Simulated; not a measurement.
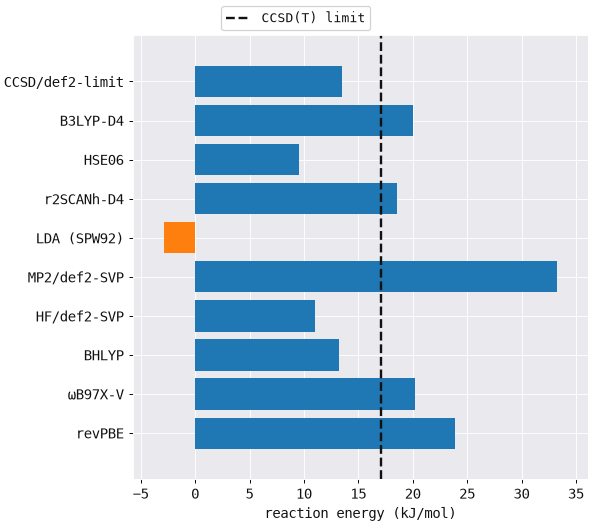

Electronic reaction energy of CH₄F₂InN (C[NH][In]([F])[F]) + H₂ ([H][H]) → CH₅FInN (C[NH][InH][F]) + HF (F) (SMILES in brackets) at several levels (functionals in def2-TZVPP unless a basis is named), isolated molecules at PBE0-D4 triple-zeta geometries, minima by their frequencies, no zero-point or thermal terms. The line is frozen-core CCSD(T) at the basis limit (MP2 extrapolated from triple and quadruple zeta, plus CCSD(T) less MP2 in a smaller set). No dispersion term is added to HSE06, BHLYP and revPBE. The distance of MP2/def2-SVP and HF/def2-SVP to the limit includes basis error. Core potentials past Kr. The limit lies 4.2 kJ/mol from CCSD(T)/def2-TZVPP, so the line itself is uncertain by a part of that.

Question: Which level comes closest to the line (CCSD(T) limit), and which misses most?

Answer: Closest r2SCANh-D4 (18.6 kJ/mol), against 17.0 kJ/mol; farthest LDA (SPW92) (−2.9 kJ/mol).

Question: What do zero-point energy and temperature add?

Answer: Zero-point change 9.7 kJ/mol; at 298.15 K and 1 bar the CCSD(T) limit plus thermal terms gives an enthalpy of reaction of 24.2 and a free energy of 19.4 kJ/mol (harmonic PBE0-D4 modes, ideal gas).

Caveats: outer-core shells are correlated without core-valence functions, which makes the correlated values less sure; spin-orbit coupling is left out, and with In it can shift these values; one conformer of each flexible molecule.
